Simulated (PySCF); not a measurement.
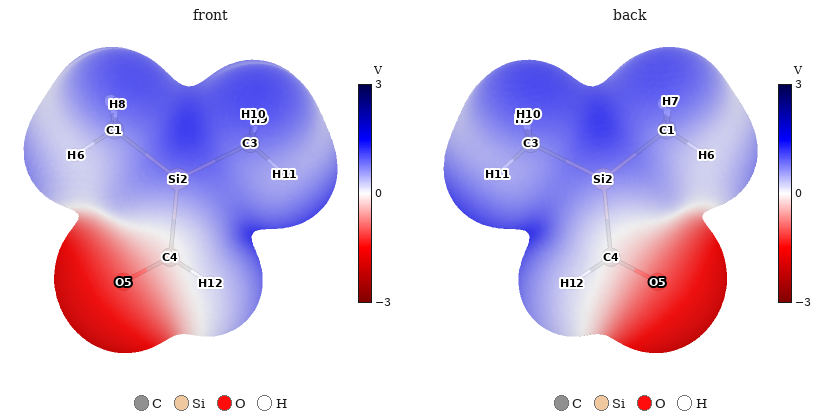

Figure. C3H7OSi (doublet). The molecular electrostatic potential painted on the density surface at 0.002 e/bohr³, seen from the front and from behind; red is negative and blue positive.

Geometry: GFN2-xTB.

Computed with UKS B3LYP, pcH-1 on C H O Si, non-relativistic, mean-field spin-orbit, GIAO (PySCF 2.14.0, density-fitted response routines).

```xyz
12

C     1.6579   -0.6549    0.1512
Si   -0.0168    0.1938   -0.0846
C    -1.5412   -0.8136    0.4243
C    -0.1674    1.9068   -0.7549
O     0.8053    2.5918   -1.0873
H     2.4551    0.0207   -0.1466
H     1.7406   -1.5578   -0.4512
H     1.8233   -0.9349    1.1902
H    -1.5142   -1.0600    1.4827
H    -1.5944   -1.7493   -0.1266
H    -2.4597   -0.2654    0.2365
H    -1.1873    2.3221   -0.8599
```

Q: Describe the electrostatic potential map.

A: The most negative region (about −2.0 V, or −46 kcal/mol for a unit charge) lies over O5, the most positive (about +1.2 V, or +28 kcal/mol for a unit charge) over Si2. O5 is a likely acceptor of a hydrogen bond.

The PySCF run behind this (12 atoms in its input) took 28 s (wall time) on one thread of Arm Neoverse V2, with a peak memory of 0.7 GiB. The host was shared with other jobs, which can slow a run.
